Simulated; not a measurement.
# C4H10BClO2: relaxing the atoms and harmonic vibrations

Aim: for C4H10BClO2, 3 runs in a chain (relaxing the atoms and harmonic vibrations).

Program: an electronic-structure code. Level of theory: DFT PBE+D3(BJ), Gaussian basis def2-SVP, and further levels as typed in the inputs. These are calculated values, not measurements.

**1. The structure to begin with**

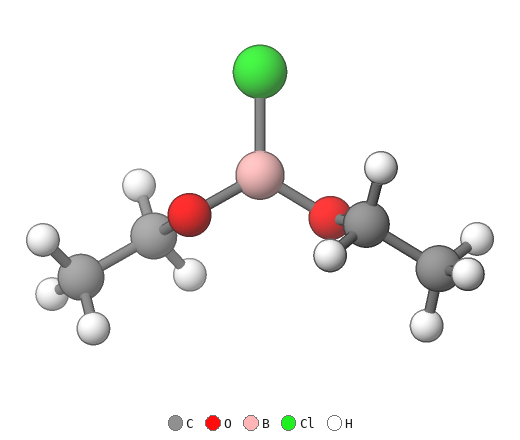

Start, viewed from a chosen angle; carbon grey, oxygen red, boron pink, chlorine green, hydrogen white.

Coordinates:

```xyz
18

C    -3.1563   -0.6423   -0.8215
C    -2.1191   -0.1561    0.1796
O    -0.9490   -0.9296    0.0406
B     0.0525   -0.4523    1.0100
Cl    0.1399   -1.2058    2.6923
O     0.9842    0.6262    0.6370
C     2.1311    0.0523    0.0521
C     3.0961    1.1617   -0.3383
H    -4.0847   -0.0409   -0.7233
H    -2.7658   -0.5355   -1.8558
H    -3.3971   -1.7099   -0.6313
H    -2.5543   -0.2627    1.2018
H    -1.9182    0.9211   -0.0326
H     1.8712   -0.5156   -0.8729
H     2.6568   -0.6207    0.7707
H     4.0056    0.7236   -0.8012
H     3.3935    1.7411    0.5615
H     2.6139    1.8454   -1.0690
```

**2. Relaxing the atoms: C4H10BClO2**

input.yaml

```yaml
relax:
  f_tol: 0.01
  max_steps: 200
crystal:
  periodic: [false, false, false]
  atoms:
    - { symbol: C, position_ang: [-3.156344, -0.642338, -0.82147] }
    - { symbol: C, position_ang: [-2.119105, -0.156103, 0.179593] }
    - { symbol: O, position_ang: [-0.948954, -0.92964, 0.040623] }
    - { symbol: B, position_ang: [0.052466, -0.452343, 1.010006] }
    - { symbol: Cl, position_ang: [0.139856, -1.205775, 2.692291] }
    - { symbol: O, position_ang: [0.984154, 0.626163, 0.63699] }
    - { symbol: C, position_ang: [2.131144, 0.052314, 0.052149] }
    - { symbol: C, position_ang: [3.096099, 1.161747, -0.338283] }
    - { symbol: H, position_ang: [-4.08474, -0.040865, -0.723274] }
    - { symbol: H, position_ang: [-2.7658, -0.535463, -1.855805] }
    - { symbol: H, position_ang: [-3.397145, -1.709866, -0.631256] }
    - { symbol: H, position_ang: [-2.554328, -0.262684, 1.201777] }
    - { symbol: H, position_ang: [-1.918195, 0.92113, -0.03258] }
    - { symbol: H, position_ang: [1.871159, -0.515607, -0.872884] }
    - { symbol: H, position_ang: [2.656793, -0.620724, 0.770723] }
    - { symbol: H, position_ang: [4.005551, 0.723602, -0.801161] }
    - { symbol: H, position_ang: [3.393523, 1.741089, 0.561542] }
    - { symbol: H, position_ang: [2.613868, 1.845362, -1.068981] }
basis:
  gaussian: { orbitals: def2-SVP }
hamiltonian:
  xc: pbe
  dispersion: d3bj
```

Command:

```console
> dft run input.yaml --threads 2 --pin off --max-ram 6144MiB --backend cpu --events-out ev --progress --plain --runs-dir out
```

Standard output:

```text
Warning: RAYON_NUM_THREADS=2 ignored (pool sized by the plan → 2); use --threads N
The last accepted step is kept in <dir> (removed where the run ends without a failure and the disk answers)
Engine: dft, aarch64-unknown-linux-gnu
Functional definition: PBE
  parameter kappa = 0.804
  parameter beta = 0.06672455060314922
  exchange = pbe_x(kappa = kappa, mu = beta*pi^2/3)
  correlation = pbe_c(beta = beta)
1847 factors; their error is unknown
mean field evaluation 1: about -21563.7810 eV, gradient 8.2e1 eV
mean field evaluation 2: about -21522.3957 eV, gradient 1.6e2 eV
mean field evaluation 4: about -21579.4452 eV, gradient 9.9e0 eV
mean field evaluation 8: about -21579.6396 eV, gradient 2.6e-1 eV
mean field evaluation 16: about -21579.5577 eV, gradient 2.3e-4 eV
mean field -21579.55772309 eV, -793.0341191740 hartree, gradient 5.2e-6 eV, S^2 0.000000; 0 other end points of the search recorded, 0 dependent functions left out
the calculation of the forces begins
reference -21579.55776600 eV, -793.0341207508 hartree; 36, 36 occupied and 130, 130 virtual orbitals, 1847 factors
relax step   1: F+E_penalty+E_count = -21579.93089592 eV  Δ(F+E_penalty+E_count) = +0.000e0 eV  max|allowed force component| = 2.836e0 eV/Å  Δτ_max = 0.0000 Å  (32 SCF iters, accepted)
these checks for a lower state are left out or cut short: starts, cluster_reference, orbital_swaps, neighbouring_geometries, increment
1847 factors; their error is unknown
mean field -21579.97955425 eV, -793.0496211833 hartree, gradient 5.8e-6 eV, S^2 0.000000; 0 other end points of the search recorded, 0 dependent functions left out
the calculation of the forces begins
reference -21579.97959737 eV, -793.0496227679 hartree; 36, 36 occupied and 130, 130 virtual orbitals, 1847 factors
relax step   2: F+E_penalty+E_count = -21580.35375946 eV  Δ(F+E_penalty+E_count) = -4.229e-1 eV  max|allowed force component| = 1.410e0 eV/Å  Δτ_max = 0.0674 Å  (31 SCF iters, accepted)
these checks for a lower state are left out or cut short: starts, cluster_reference, orbital_swaps, neighbouring_geometries, increment
1847 factors; their error is unknown
mean field evaluation 32: about -21580.1165 eV, gradient 3.6e-1 eV
mean field -21580.11697834 eV, -793.0546714252 hartree, gradient 6.9e-6 eV, S^2 0.000000; 0 other end points of the search recorded, 0 dependent functions left out
the calculation of the forces begins
reference -21580.11702169 eV, -793.0546730186 hartree; 36, 36 occupied and 130, 130 virtual orbitals, 1847 factors
relax step   3: F+E_penalty+E_count = -21580.49038052 eV  Δ(F+E_penalty+E_count) = -1.366e-1 eV  max|allowed force component| = 6.249e-1 eV/Å  Δτ_max = 0.0988 Å  (31 SCF iters, accepted)
[... from here on, the SCF cycles and remarks between the steps are left out ...]
relax step   4: F+E_penalty+E_count = -21580.51864068 eV  Δ(F+E_penalty+E_count) = -2.826e-2 eV  max|allowed force component| = 2.803e-1 eV/Å  Δτ_max = 0.0397 Å  (30 SCF iters, accepted)
relax step   5: F+E_penalty+E_count = -21580.51496650 eV  Δ(F+E_penalty+E_count) = +3.674e-3 eV  max|allowed force component| = 3.541e-1 eV/Å  Δτ_max = 0.0753 Å  (29 SCF iters, rejected (line search))
relax step   6: F+E_penalty+E_count = -21580.53555805 eV  Δ(F+E_penalty+E_count) = -1.692e-2 eV  max|allowed force component| = 6.889e-2 eV/Å  Δτ_max = 0.0366 Å  (30 SCF iters, accepted)
relax step   7: F+E_penalty+E_count = -21580.55726419 eV  Δ(F+E_penalty+E_count) = -2.171e-2 eV  max|allowed force component| = 1.795e-1 eV/Å  Δτ_max = 0.0983 Å  (29 SCF iters, accepted)
relax step   8: F+E_penalty+E_count = -21580.58861782 eV  Δ(F+E_penalty+E_count) = -3.135e-2 eV  max|allowed force component| = 2.295e-1 eV/Å  Δτ_max = 0.1234 Å  (30 SCF iters, accepted)
relax step   9: F+E_penalty+E_count = -21580.62954625 eV  Δ(F+E_penalty+E_count) = -4.093e-2 eV  max|allowed force component| = 5.831e-1 eV/Å  Δτ_max = 0.1502 Å  (30 SCF iters, accepted)
relax step  10: F+E_penalty+E_count = -21580.73267640 eV  Δ(F+E_penalty+E_count) = -1.031e-1 eV  max|allowed force component| = 5.618e-1 eV/Å  Δτ_max = 0.1951 Å  (36 SCF iters, accepted)
relax step  11: F+E_penalty+E_count = -21580.84628138 eV  Δ(F+E_penalty+E_count) = -1.136e-1 eV  max|allowed force component| = 8.915e-1 eV/Å  Δτ_max = 0.1936 Å  (35 SCF iters, accepted)
relax step  12: F+E_penalty+E_count = -21580.97757383 eV  Δ(F+E_penalty+E_count) = -1.313e-1 eV  max|allowed force component| = 9.430e-1 eV/Å  Δτ_max = 0.1999 Å  (34 SCF iters, accepted)
relax step  13: F+E_penalty+E_count = -21581.10191654 eV  Δ(F+E_penalty+E_count) = -1.243e-1 eV  max|allowed force component| = 8.043e-1 eV/Å  Δτ_max = 0.1549 Å  (29 SCF iters, accepted)
relax step  14: F+E_penalty+E_count = -21581.21598664 eV  Δ(F+E_penalty+E_count) = -1.141e-1 eV  max|allowed force component| = 7.480e-1 eV/Å  Δτ_max = 0.1518 Å  (29 SCF iters, accepted)
relax step  15: F+E_penalty+E_count = -21581.20681566 eV  Δ(F+E_penalty+E_count) = +9.171e-3 eV  max|allowed force component| = 1.648e0 eV/Å  Δτ_max = 0.1489 Å  (34 SCF iters, rejected (line search))
relax step  16: F+E_penalty+E_count = -21581.26696310 eV  Δ(F+E_penalty+E_count) = -5.098e-2 eV  max|allowed force component| = 1.091e-1 eV/Å  Δτ_max = 0.0727 Å  (30 SCF iters, accepted)
relax step  17: F+E_penalty+E_count = -21581.27431569 eV  Δ(F+E_penalty+E_count) = -7.353e-3 eV  max|allowed force component| = 2.530e-1 eV/Å  Δτ_max = 0.1000 Å  (30 SCF iters, accepted)
relax step  18: F+E_penalty+E_count = -21581.27942087 eV  Δ(F+E_penalty+E_count) = -5.105e-3 eV  max|allowed force component| = 7.363e-2 eV/Å  Δτ_max = 0.0335 Å  (30 SCF iters, accepted)
relax step  19: F+E_penalty+E_count = -21581.28063149 eV  Δ(F+E_penalty+E_count) = -1.211e-3 eV  max|allowed force component| = 2.396e-2 eV/Å  Δτ_max = 0.0265 Å  (30 SCF iters, accepted)
relax step  20: F+E_penalty+E_count = -21581.28178883 eV  Δ(F+E_penalty+E_count) = -1.157e-3 eV  max|allowed force component| = 6.372e-2 eV/Å  Δτ_max = 0.0645 Å  (28 SCF iters, accepted)
relax step  21: F+E_penalty+E_count = -21581.28207638 eV  Δ(F+E_penalty+E_count) = -2.876e-4 eV  max|allowed force component| = 1.437e-1 eV/Å  Δτ_max = 0.0780 Å  (29 SCF iters, accepted)
relax step  22: F+E_penalty+E_count = -21581.28238940 eV  Δ(F+E_penalty+E_count) = -3.130e-4 eV  max|allowed force component| = 1.293e-1 eV/Å  Δτ_max = 0.0786 Å  (29 SCF iters, accepted)
relax step  23: F+E_penalty+E_count = -21581.28602897 eV  Δ(F+E_penalty+E_count) = -3.640e-3 eV  max|allowed force component| = 8.599e-2 eV/Å  Δτ_max = 0.0196 Å  (30 SCF iters, accepted)
relax step  24: F+E_penalty+E_count = -21581.28910103 eV  Δ(F+E_penalty+E_count) = -3.072e-3 eV  max|allowed force component| = 4.463e-2 eV/Å  Δτ_max = 0.0494 Å  (30 SCF iters, accepted)
relax step  25: F+E_penalty+E_count = -21581.29339694 eV  Δ(F+E_penalty+E_count) = -4.296e-3 eV  max|allowed force component| = 1.249e-1 eV/Å  Δτ_max = 0.1456 Å  (29 SCF iters, accepted)
relax step  26: F+E_penalty+E_count = -21581.28513209 eV  Δ(F+E_penalty+E_count) = +8.265e-3 eV  max|allowed force component| = 3.692e-1 eV/Å  Δτ_max = 0.1955 Å  (29 SCF iters, rejected (line search))
relax step  27: F+E_penalty+E_count = -21581.28690588 eV  Δ(F+E_penalty+E_count) = +6.491e-3 eV  max|allowed force component| = 1.453e-1 eV/Å  Δτ_max = 0.0977 Å  (30 SCF iters, rejected (line search))
relax step  28: F+E_penalty+E_count = -21581.29731288 eV  Δ(F+E_penalty+E_count) = -3.916e-3 eV  max|allowed force component| = 3.826e-2 eV/Å  Δτ_max = 0.0489 Å  (29 SCF iters, accepted)
relax step  29: F+E_penalty+E_count = -21581.30159846 eV  Δ(F+E_penalty+E_count) = -4.286e-3 eV  max|allowed force component| = 1.054e-1 eV/Å  Δτ_max = 0.0977 Å  (29 SCF iters, accepted)
relax step  30: F+E_penalty+E_count = -21581.29942895 eV  Δ(F+E_penalty+E_count) = +2.170e-3 eV  max|allowed force component| = 2.149e-1 eV/Å  Δτ_max = 0.1496 Å  (29 SCF iters, rejected (line search))
relax step  31: F+E_penalty+E_count = -21581.30581478 eV  Δ(F+E_penalty+E_count) = -4.216e-3 eV  max|allowed force component| = 4.795e-2 eV/Å  Δτ_max = 0.0729 Å  (28 SCF iters, accepted)
relax step  32: F+E_penalty+E_count = -21581.30917311 eV  Δ(F+E_penalty+E_count) = -3.358e-3 eV  max|allowed force component| = 6.310e-2 eV/Å  Δτ_max = 0.0732 Å  (29 SCF iters, accepted)
relax step  33: F+E_penalty+E_count = -21581.31253634 eV  Δ(F+E_penalty+E_count) = -3.363e-3 eV  max|allowed force component| = 1.182e-1 eV/Å  Δτ_max = 0.1074 Å  (28 SCF iters, accepted)
relax step  34: F+E_penalty+E_count = -21581.31477559 eV  Δ(F+E_penalty+E_count) = -2.239e-3 eV  max|allowed force component| = 1.267e-1 eV/Å  Δτ_max = 0.0598 Å  (30 SCF iters, accepted)
relax step  35: F+E_penalty+E_count = -21581.31763310 eV  Δ(F+E_penalty+E_count) = -2.858e-3 eV  max|allowed force component| = 1.673e-1 eV/Å  Δτ_max = 0.1114 Å  (29 SCF iters, accepted)
relax step  36: F+E_penalty+E_count = -21581.32053858 eV  Δ(F+E_penalty+E_count) = -2.905e-3 eV  max|allowed force component| = 1.215e-1 eV/Å  Δτ_max = 0.0241 Å  (30 SCF iters, accepted)
relax step  37: F+E_penalty+E_count = -21581.32349044 eV  Δ(F+E_penalty+E_count) = -2.952e-3 eV  max|allowed force component| = 4.647e-2 eV/Å  Δτ_max = 0.0314 Å  (29 SCF iters, accepted)
relax step  38: F+E_penalty+E_count = -21581.32444725 eV  Δ(F+E_penalty+E_count) = -9.568e-4 eV  max|allowed force component| = 2.022e-2 eV/Å  Δτ_max = 0.0403 Å  (30 SCF iters, accepted)
relax step  39: F+E_penalty+E_count = -21581.32490214 eV  Δ(F+E_penalty+E_count) = -4.549e-4 eV  max|allowed force component| = 1.259e-2 eV/Å  Δτ_max = 0.0575 Å  (28 SCF iters, accepted)
these checks for a lower state are left out or cut short: starts, cluster_reference, orbital_swaps, neighbouring_geometries, increment
1847 factors; their error is unknown
mean field -21580.92132296 eV, -793.0842305448 hartree, gradient 2.3e-5 eV, S^2 0.000000; 0 other end points of the search recorded, 0 dependent functions left out
the calculation of the forces begins
reference -21580.92136539 eV, -793.0842321041 hartree; 36, 36 occupied and 130, 130 virtual orbitals, 1847 factors
relax step  40: F+E_penalty+E_count = -21581.32495874 eV  Δ(F+E_penalty+E_count) = -5.660e-5 eV  max|allowed force component| = 4.907e-3 eV/Å  Δτ_max = 0.0035 Å  (23 SCF iters, accepted)
1847 factors; their error is unknown
mean field evaluation 320: about -21580.9213 eV, gradient 7.8e-3 eV
mean field -21580.92132296 eV, -793.0842305448 hartree, gradient 2.3e-5 eV, S^2 0.000000; 1 other end points of the search recorded, 0 dependent functions left out
the calculation of the forces begins
reference -21580.92136539 eV, -793.0842321041 hartree; 36, 36 occupied and 130, 130 virtual orbitals, 1847 factors
Total energy: -21581.32500118 eV, -793.0990654457 hartree
Atom 0 at    -3.122793    -0.924037    -0.210361 Å, force    -0.001816    -0.002821    -0.000338 eV/Å
Atom 1 at    -2.437603     0.401395     0.084396 Å, force    -0.000826     0.001406    -0.000346 eV/Å
Atom 2 at    -1.178142     0.497809    -0.580780 Å, force    -0.000158     0.004907     0.001486 eV/Å
Atom 3 at    -0.004302     0.037021    -0.083146 Å, force    -0.000650    -0.002753     0.001825 eV/Å
Atom 4 at     0.080939    -0.702163     1.565706 Å, force     0.000147    -0.000059     0.001960 eV/Å
Atom 5 at     1.103752     0.145529    -0.856594 Å, force     0.001500    -0.003183    -0.003371 eV/Å
Atom 6 at     2.418669    -0.236439    -0.452709 Å, force    -0.000505    -0.000386    -0.001143 eV/Å
Atom 7 at     3.126283     0.893490     0.279168 Å, force     0.002467     0.002254     0.001829 eV/Å
Atom 8 at    -4.130935    -0.948570     0.250793 Å, force     0.000968     0.000783    -0.000201 eV/Å
Atom 9 at    -3.235546    -1.075003    -1.302508 Å, force     0.001210    -0.000074     0.001170 eV/Å
Atom 10 at    -2.535487    -1.768397     0.203058 Å, force     0.000047     0.000533    -0.001331 eV/Å
Atom 11 at    -2.301277     0.533362     1.179888 Å, force    -0.000303     0.000249    -0.000920 eV/Å
Atom 12 at    -3.049301     1.249631    -0.287109 Å, force     0.000358    -0.000818     0.000358 eV/Å
Atom 13 at     2.962946    -0.502131    -1.382688 Å, force    -0.000313     0.000325     0.000866 eV/Å
Atom 14 at     2.372327    -1.144822     0.186662 Å, force     0.000246     0.000449    -0.000919 eV/Å
Atom 15 at     4.170652     0.605800     0.516124 Å, force    -0.001036    -0.000340    -0.000578 eV/Å
Atom 16 at     2.609721     1.126372     1.231916 Å, force    -0.000243     0.000453    -0.001304 eV/Å
Atom 17 at     3.150100     1.811151    -0.341817 Å, force    -0.001094    -0.000924     0.000956 eV/Å
Dipole moment:     0.004883    -0.040874     0.091775 e Å
```

Wall time 3.2 min (2 threads of Arm Neoverse V1, shared host); peak memory 0.23 GiB.

The steps of the relaxation:

```
step  E - E(step 1) (eV)  largest force component (eV/Å)
   1              0.0000                          2.8357
   2             -0.4229                          1.4101
   3             -0.5595                          0.6249
   4             -0.5877                          0.2803
   5             -0.5841                          0.3541
   6             -0.6047                          0.0689
   7             -0.6264                          0.1795
   8             -0.6577                          0.2295
   9             -0.6986                          0.5831
  10             -0.8018                          0.5618
  11             -0.9154                          0.8915
  12             -1.0467                          0.9430
  13             -1.1710                          0.8043
  14             -1.2851                          0.7480
  15             -1.2759                          1.6480
  16             -1.3361                          0.1091
  17             -1.3434                          0.2530
  18             -1.3485                          0.0736
  19             -1.3497                          0.0240
  20             -1.3509                          0.0637
  21             -1.3512                          0.1437
  22             -1.3515                          0.1293
  23             -1.3551                          0.0860
  24             -1.3582                          0.0446
  25             -1.3625                          0.1249
  26             -1.3542                          0.3692
  27             -1.3560                          0.1452
  28             -1.3664                          0.0383
  29             -1.3707                          0.1054
  30             -1.3685                          0.2149
  31             -1.3749                          0.0480
  32             -1.3783                          0.0631
  33             -1.3816                          0.1182
  34             -1.3839                          0.1267
  35             -1.3867                          0.1673
  36             -1.3896                          0.1215
  37             -1.3926                          0.0465
  38             -1.3936                          0.0202
  39             -1.3940                          0.0126
  40             -1.3941                          0.0049
```

Step 1 is the start. Steps 5, 15, 26, 27, 30 were tried and not accepted.

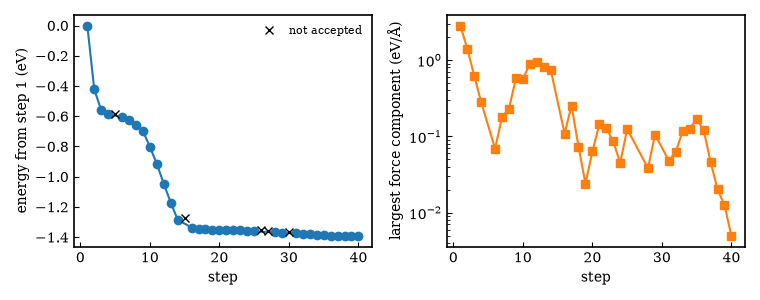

Energy and largest force along the relaxation.

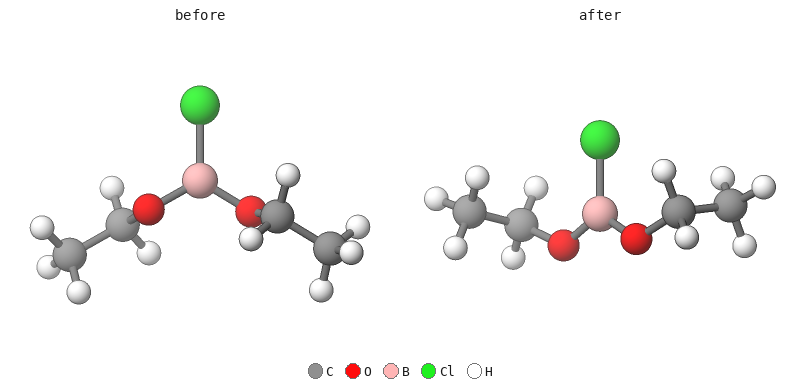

The structure before (left) and after (right) the relaxation, drawn at the same scale.

Before: Bond lengths (14 of 17 bonds, heavy atoms first): C1–C2 1.521 Å, C2–O3 1.410 Å, O3–B4 1.473 Å, B4–Cl5 1.845 Å, B4–O6 1.473 Å, O6–C7 1.410 Å, C7–C8 1.521 Å, C1–H9 1.111 Å, C1–H10 1.111 Å, C1–H11 1.111 Å, C2–H12 1.116 Å, C2–H13 1.116 Å, C7–H14 1.116 Å, C7–H15 1.116 Å. Angles (14 of 29 angles, heavy atoms first): C1–C2–O3 109.0°, C2–O3–B4 108.8°, O3–B4–Cl5 120.0°, O3–B4–O6 120.0°, Cl5–B4–O6 120.0°, B4–O6–C7 108.8°, O6–C7–C8 109.0°, C1–C2–H12 107.8°, C1–C2–H13 107.8°, O3–C2–H12 111.2°, O3–C2–H13 111.2°, C2–C1–H9 109.8°, C2–C1–H10 110.0°, C2–C1–H11 110.0°.

After: Bond lengths (14 of 17 bonds, heavy atoms first): C1–C2 1.521 Å, C2–O3 1.428 Å, O3–B4 1.356 Å, B4–Cl5 1.809 Å, B4–O6 1.356 Å, O6–C7 1.428 Å, C7–C8 1.521 Å, C1–H9 1.109 Å, C1–H10 1.108 Å, C1–H11 1.109 Å, C2–H12 1.112 Å, C2–H13 1.110 Å, C7–H14 1.110 Å, C7–H15 1.112 Å. Angles (14 of 29 angles, heavy atoms first): C1–C2–O3 111.5°, C2–O3–B4 124.7°, O3–B4–Cl5 120.9°, O3–B4–O6 118.1°, Cl5–B4–O6 120.9°, B4–O6–C7 124.8°, O6–C7–C8 111.5°, C1–C2–H12 110.5°, C1–C2–H13 110.7°, O3–C2–H12 110.1°, O3–C2–H13 106.2°, C2–C1–H9 110.4°, C2–C1–H10 110.8°, C2–C1–H11 110.7°.

(Continued in part 2 of 2.)
